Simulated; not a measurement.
**Molecular dynamics of Si$_{5}$H$_{13}$Cl (part 2 of 2)**

Si$_{5}$H$_{13}$Cl; RKS PBE0-D4/def2-SVP. Some settings of this run were made unusual or wrong on purpose.

Geometry of the input (Å):
```
Si -0.8204  2.8917  1.9041
Cl -2.5923  2.0488  1.2911
H  -0.8270  -0.7471  1.1633
Si -0.0383  -0.9234  -0.0892
Si -0.5844  0.7358  -1.6427
Si 2.2430  -0.7906  0.4014
Si -0.5075  -3.0203  -1.0094
H  0.2414  1.8628  1.8225
H  -0.5088  4.0323  1.0138
H  -0.9882  3.3520  3.3013
H  -0.2178  2.0879  -1.1398
H  -2.0331  0.7174  -1.9725
H  0.1930  0.4818  -2.8867
H  2.5899  0.5445  0.9605
H  2.6360  -1.8337  1.3870
H  3.0277  -0.9967  -0.8459
H  -1.9512  -3.1371  -1.3492
H  -0.1513  -4.1062  -0.0565
H  0.2894  -3.2001  -2.2531
```

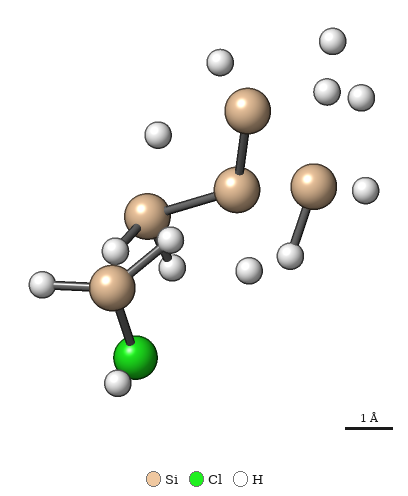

Fig. 1: The geometry at step 15 of the log (ball-and-stick view, seen at a tilt).

## Trajectory as extended XYZ, continued
```
19
Properties=species:S:1:pos:R:3:forces:R:3 step=5 time_fs=2.5 energy=-52078.01684 temperature=15417.7
Si   -0.7386    2.9003    1.8690   -7.3683   6.8424   1.9022
Cl   -2.5991    2.1022    1.3316    0.2767  -0.2560  -0.2290
H    -0.9951   -0.6157    1.3187    1.4658  -0.5987  -1.7751
Si    0.0356   -0.8878   -0.1021   -2.0983   0.5305   0.9950
Si   -0.6840    0.6961   -1.6544   -5.8244  -0.2609   5.1514
Si    2.2656   -0.8023    0.4111    2.0684  -1.3076  -1.6639
Si   -0.5570   -3.0355   -1.0508    3.8291  -1.0013   2.2169
H     0.1207    1.9738    1.8859    4.8671  -4.6864   0.1097
H    -0.6381    4.1322    0.9008    0.4960  -1.0395   0.9000
H    -1.3926    3.5209    3.5853    1.7227  -0.9146  -2.7160
H    -0.4952    1.9318   -0.9946    0.2904   1.7657   0.2810
H    -2.2279    0.4409   -1.9155    1.3862   0.2997  -0.0162
H     0.1087    0.3601   -2.5694    4.3076  -1.3228  -5.7458
H     3.1699    0.5586    1.0840   -1.2740  -2.4602  -0.9361
H     2.3083   -2.3336    0.5741    0.2435   0.6048   1.9687
H     3.0487   -1.9018   -0.9277   -0.7657   2.5505   0.8880
H    -2.0236   -2.8619   -1.2180   -0.0779  -0.6009  -0.2436
H     0.1213   -3.8053    0.6487   -1.4372   0.6769  -2.7346
H     0.5680   -3.7374   -2.2350   -2.1077   1.1784   1.6472
19
Properties=species:S:1:pos:R:3:forces:R:3 step=8 time_fs=4.0 energy=-52072.29596 temperature=12414.5
Si   -0.6958    2.9095    1.8509   -7.3108   6.0802   1.3036
Cl   -2.6066    2.1326    1.3524    0.6340  -0.2632  -0.2632
H    -1.0632   -0.5712    1.3710    1.8448  -0.7368  -1.9608
Si    0.0772   -0.8687   -0.1096   -2.5996   0.2850   0.9306
Si   -0.7482    0.6777   -1.6545   -3.9802  -1.5759   2.4387
Si    2.2852   -0.8096    0.4143    1.8472  -1.8147  -0.7238
Si   -0.5833   -3.0463   -1.0741    3.5671  -0.3688   2.3287
H     0.1593    1.9364    1.9310    3.8249  -3.6343   0.2341
H    -0.6888    4.1776    0.8499    0.7634  -1.4572   1.2016
H    -1.6039    3.5715    3.6843    2.0704  -0.7939  -2.4995
H    -0.6514    1.8630   -0.9119    0.2772   2.0644   0.3200
H    -2.3009    0.2979   -1.8887    1.7210   0.4827  -0.1125
H     0.2005    0.2532   -2.5057    2.2961  -0.3760  -3.1401
H     3.4842    0.4766    1.1157   -1.8255  -2.5085  -1.1479
H     2.1090   -2.6099    0.1808    0.9539   1.6393   1.4664
H     3.0480   -2.3912   -0.9760   -0.8344   2.0301   0.9161
H    -2.0757   -2.7090   -1.1283    0.4339  -0.8826  -0.3718
H     0.2547   -3.6006    0.9922   -1.1796   0.1615  -2.5446
H     0.6991   -4.0283   -2.2076   -2.5038   1.6687   1.6242
19
Properties=species:S:1:pos:R:3:forces:R:3 step=10 time_fs=5.0 energy=-52069.65503 temperature=11351.4
Si   -0.6676    2.9187    1.8403   -5.8109   3.7814   1.3065
Cl   -2.6116    2.1512    1.3658    0.8688  -0.2769  -0.2831
H    -1.0853   -0.5479    1.3824    1.9834  -0.7735  -1.9268
Si    0.1041   -0.8559   -0.1158   -2.7277   0.0735   0.7577
Si   -0.7925    0.6645   -1.6529   -1.7108  -2.3478   0.6646
Si    2.3006   -0.8141    0.4151    1.6652  -0.9222   0.6539
Si   -0.5971   -3.0532   -1.0894    2.9805   0.0794   2.2776
H     0.2352    1.8758    1.9731    1.8370  -1.4243   0.0406
H    -0.7177    4.1901    0.8376    0.9265  -1.4877   1.1824
H    -1.7196    3.5888    3.7168    2.1603  -0.6727  -2.2578
H    -0.7607    1.8348   -0.8486    0.2428   1.6910   0.0572
H    -2.3351    0.2067   -1.8689    1.7815   0.6035  -0.1889
H     0.2980    0.1753   -2.5040    0.0514   0.6587  -1.1515
H     3.6664    0.3856    1.1143   -2.0479  -2.1681  -1.4022
H     2.0014   -2.7680   -0.0579    1.9815   1.2531   0.3440
H     3.0385   -2.6980   -0.9962   -1.6321   1.1898   1.2722
H    -2.1021   -2.6213   -1.0708    0.7051  -1.0417  -0.4774
H     0.3338   -3.4676    1.1778   -0.8002  -0.0074  -2.2535
H     0.7553   -4.2043   -2.1767   -2.4545   1.7920   1.3846
19
Properties=species:S:1:pos:R:3:forces:R:3 step=12 time_fs=6.0 energy=-52067.66611 temperature=10689.3
Si   -0.6412    2.9297    1.8323   -4.6216   1.8439   1.5318
Cl   -2.6176    2.1689    1.3787    1.0503  -0.3203  -0.3101
H    -1.0861   -0.5261    1.3797    2.1141  -0.7240  -1.8069
Si    0.1315   -0.8443   -0.1228   -3.2400   0.4938   0.2681
Si   -0.8380    0.6506   -1.6518   -0.2293  -2.6499   0.0685
Si    2.3170   -0.8170    0.4145    2.0353  -0.6637   3.0354
Si   -0.6104   -3.0614   -1.1053    2.6491   0.4415   2.0596
H     0.3205    1.8072    2.0253    0.2635   0.3386  -0.2697
H    -0.7444    4.1892    0.8312    1.0637  -1.3999   1.0782
H    -1.8191    3.5945    3.7139    2.2367  -0.5552  -2.0283
H    -0.8817    1.8155   -0.7776    0.2626   1.0311  -0.3879
H    -2.3527    0.1052   -1.8473    1.6921   0.7520  -0.3539
H     0.4091    0.1035   -2.5127   -1.4813   1.3260  -0.0687
H     3.8215    0.2786    1.0977   -2.1356  -0.9606  -1.6949
H     1.9270   -2.9119   -0.2836    3.3782   0.1560  -1.4641
H     3.0095   -2.9877   -1.0071   -3.0757   0.2855   1.6146
H    -2.1187   -2.5482   -1.0270    0.8705  -1.1903  -0.4677
H     0.4006   -3.3344    1.3474   -0.4292   0.0322  -1.8370
H     0.7966   -4.3650   -2.1231   -2.4034   1.7634   1.0329
19
Properties=species:S:1:pos:R:3:forces:R:3 step=15 time_fs=7.5 energy=-52066.20910 temperature=9872.3
Si   -0.6015    2.9478    1.8180   -3.6586  -0.0256   2.0205
Cl   -2.6272    2.1932    1.3968    1.2314  -0.3352  -0.3775
H    -1.0422   -0.4923    1.3496    1.8864  -0.7634  -1.7943
Si    0.1719   -0.8264   -0.1352   -3.7735   0.7003   1.3345
Si   -0.9043    0.6298   -1.6481    0.8076  -1.8634   0.4700
Si    2.3418   -0.8188    0.4118    3.2030  -0.8825   1.5974
Si   -0.6303   -3.0748   -1.1273    2.2462   0.7483   1.8180
H     0.4593    1.7048    2.0947   -1.0791   1.7872  -0.7121
H    -0.7601    4.1680    0.8170    1.1562  -1.1138   0.8202
H    -1.9336    3.5934    3.6732    2.3351  -0.3960  -1.7389
H    -1.0733    1.8038   -0.6665    0.3813  -0.0172  -1.1657
H    -2.3530   -0.0445   -1.8126    1.5082   0.7240  -0.4572
H     0.5477    0.0169   -2.5311   -2.2664   1.5587   0.2630
H     3.9817    0.1166    1.0318   -2.5262  -0.1777  -0.8126
H     1.8827   -3.1502   -0.6423    4.3565  -1.3030  -1.3738
H     2.9024   -3.4173   -0.9836   -4.1986   0.9109   1.2705
H    -2.1336   -2.4733   -0.9723    0.9081  -1.3291  -0.4953
H     0.5066   -3.1390    1.5520   -0.2242   0.1616  -1.3784
H     0.8293   -4.5683   -2.0312   -2.2933   1.6159   0.7118
19
Properties=species:S:1:pos:R:3:forces:R:3 step=18 time_fs=9.0 energy=-52065.49379 temperature=9845.8
Si   -0.5654    2.9648    1.8008   -3.4056  -0.9944   2.6253
Cl   -2.6364    2.2177    1.4155    1.2892  -0.3807  -0.5123
H    -0.9751   -0.4486    1.3012    1.7050  -0.7817  -1.6883
Si    0.2088   -0.8067   -0.1440   -3.5753   0.6512   2.0240
Si   -0.9713    0.6084   -1.6449    1.7520  -1.2810   0.7352
Si    2.3695   -0.8180    0.4100    3.0148  -1.1170   0.7433
Si   -0.6505   -3.0926   -1.1449    1.7001   0.8737   1.6453
H     0.5799    1.6356    2.1404   -1.5167   2.1510  -0.9437
H    -0.7502    4.1304    0.8163    1.1268  -0.5933   0.3422
H    -2.0070    3.5743    3.5826    2.4899  -0.2580  -1.5162
H    -1.2480    1.7910   -0.5879    0.5013  -0.6507  -1.5933
H    -2.3084   -0.1787   -1.7893    1.0042   0.5882  -0.5236
H     0.6200   -0.0261   -2.5554   -2.6199   1.5533   0.4244
H     4.0870   -0.0486    0.9535   -2.7433  -0.1659  -0.5053
H     1.9329   -3.4401   -1.0254    2.6547  -1.2680   0.3462
H     2.7210   -3.8290   -0.9288   -2.2888   1.1496  -0.2904
H    -2.1431   -2.4441   -0.9124    0.8206  -1.2429  -0.5667
H     0.5998   -2.9439    1.7300    0.1464   0.3877  -1.1609
H     0.8257   -4.7404   -1.9280   -2.0554   1.3791   0.4148
19
Properties=species:S:1:pos:R:3:forces:R:3 step=20 time_fs=10.0 energy=-52065.14443 temperature=9933.4
Si   -0.5434    2.9761    1.7916   -3.2799  -1.4748   3.0553
Cl   -2.6412    2.2341    1.4284    1.2600  -0.4435  -0.6396
H    -0.9204   -0.4240    1.2530    1.5254  -0.8819  -1.5315
Si    0.2298   -0.7939   -0.1469   -3.2024   0.7045   2.2568
Si   -1.0149    0.5945   -1.6408    2.3968  -0.8437   0.8428
Si    2.3893   -0.8175    0.4095    2.5689  -0.9051   0.3763
Si   -0.6637   -3.1032   -1.1538    1.4173   0.8328   1.5214
H     0.6455    1.6124    2.1482   -1.6504   2.2110  -1.0224
H    -0.7304    4.1069    0.8178    1.0488  -0.2031  -0.0228
H    -2.0259    3.5560    3.5025    2.6342  -0.1771  -1.4068
H    -1.3589    1.7753   -0.5654    0.5344  -0.7947  -1.6747
H    -2.2642   -0.2579   -1.7829    0.4881   0.2986  -0.5463
H     0.6433   -0.0299   -2.5753   -2.5728   1.4588   0.4225
H     4.1224   -0.1674    0.8983   -2.8972  -0.3037  -0.3593
H     1.9991   -3.6651   -1.2907    1.2527  -0.7774   0.7806
H     2.5605   -4.0782   -0.8765   -0.7553   0.7102  -0.6757
H    -2.1406   -2.4465   -0.8692    0.6608  -1.0959  -0.5508
H     0.6578   -2.7961    1.8383    0.4576   0.5248  -1.0490
H     0.7965   -4.8357   -1.8591   -1.8870   1.1603   0.2232
19
Properties=species:S:1:pos:R:3:forces:R:3 step=22 time_fs=11.0 energy=-52065.00538 temperature=9765.0
Si   -0.5222    2.9869    1.7836   -3.1008  -1.9357   3.6149
Cl   -2.6449    2.2514    1.4407    1.2154  -0.5827  -0.8169
H    -0.8531   -0.4072    1.1990    1.4644  -1.0428  -1.2858
Si    0.2492   -0.7800   -0.1489   -2.6452   0.3404   2.0238
Si   -1.0564    0.5799   -1.6355    3.1111  -0.5102   0.7502
Si    2.4111   -0.8160    0.4094    1.6254  -0.2948   0.9229
Si   -0.6782   -3.1129   -1.1633    1.0656   1.2635   0.0960
H     0.7003    1.6061    2.1444   -1.7417   2.2020  -1.0686
H    -0.7085    4.0817    0.8241    0.9384   0.2814  -0.4986
H    -2.0224    3.5310    3.4094    2.8018  -0.1002  -1.3181
H    -1.4674    1.7460   -0.5696    0.5732  -0.7355  -1.6478
H    -2.2075   -0.3302   -1.7701   -0.2071  -0.1904  -0.5714
H     0.6458   -0.0240   -2.5962   -2.5254   1.5064   0.5110
H     4.1342   -0.2817    0.8318   -2.8916  -0.6876  -0.4674
H     2.0882   -3.9024   -1.5414    1.1547  -1.3033   2.2284
H     2.3773   -4.3203   -0.8240   -0.4844   1.2949  -2.1365
H    -2.1375   -2.4640   -0.8297    0.5331  -1.1966  -0.0008
H     0.7159   -2.6415    1.9435    0.9866   0.8016  -0.9097
H     0.7552   -4.9077   -1.7956   -1.8733   0.8896   0.5744
19
Properties=species:S:1:pos:R:3:forces:R:3 step=25 time_fs=12.5 energy=-52064.76483 temperature=10261.8
Si   -0.4944    2.9987    1.7742   -2.8986  -2.5543   4.3797
Cl   -2.6467    2.2764    1.4571    1.0264  -0.7572  -0.9982
H    -0.7160   -0.3967    1.0869    1.1955  -0.9866  -0.4970
Si    0.2778   -0.7616   -0.1498   -2.0127   0.1759   1.0565
Si   -1.1166    0.5580   -1.6267    4.0334   0.0413   0.4221
Si    2.4483   -0.8131    0.4106    0.7038  -0.3532   1.6531
Si   -0.7021   -3.1249   -1.1753    1.0597   1.0462  -0.3521
H     0.7689    1.6251    2.1290   -1.8866   2.1785  -1.0572
H    -0.6518    4.0317    0.8118    0.7820   0.9749  -1.2313
H    -1.9748    3.4792    3.2372    3.1253   0.0095  -1.2019
H    -1.6127    1.6966   -0.6114    0.6145  -0.5238  -1.4181
H    -2.1135   -0.4433   -1.7434   -1.1246  -0.9876  -0.6527
H     0.6147   -0.0078   -2.6178   -2.6078   1.4871   0.5687
H     4.1056   -0.4547    0.7144   -2.5472  -0.5530  -0.4981
H     2.2536   -4.2951   -1.8517   -0.3017  -1.4443   4.3849
H     2.0722   -4.6509   -0.7900    0.9987   1.4114  -4.5610
H    -2.1271   -2.5122   -0.7771    0.3485  -1.1586   0.1405
H     0.8216   -2.3752    2.1000    1.3340   0.8870  -1.0291
H     0.6806   -5.0106   -1.6885   -1.8427   1.1068   0.8910
```

## Outcome

| quantity | value |
| --- | --- |
| outcome | finished |
| mean temperature over the second half | 10003 K |
| trajectory | 25 steps, 12.5 fs |
| ensemble | nvt_langevin |
| temperature in the input | 20000 K |
| time step | 0.5 fs |
| potential energy (last step) | −52064.7649 eV |
| mean-field energy (last step) | −52064.0623 eV |
| dispersion energy (last step) | −0.7026 eV |
| SCF solution under orbital rotations (last step) | stable |
| largest force (length of the vector) (last step) | 5.840 eV/Å |
| dipole moment (last step) | 3.94 D |
| wall time | 79 s (CPU time 1.7 min) |
| peak memory | 1.2 GiB |

## Diagnosis

A setting was made wrong on purpose: far too hot. The run converged all the same; its numbers are those of the faulty input and shouldn't be used. So short a trajectory is not equilibrated. The logged temperature at the start can lie below the typed one, since it is counted over all degrees of freedom. The mean temperature stays far from the 20000 K of the thermostat over the second half: the run isn't equilibrated.

Hardware: one NVIDIA H100 GPU, with 4 threads of AMD EPYC 7R13. The host and GPU were shared, and the program was a development build.
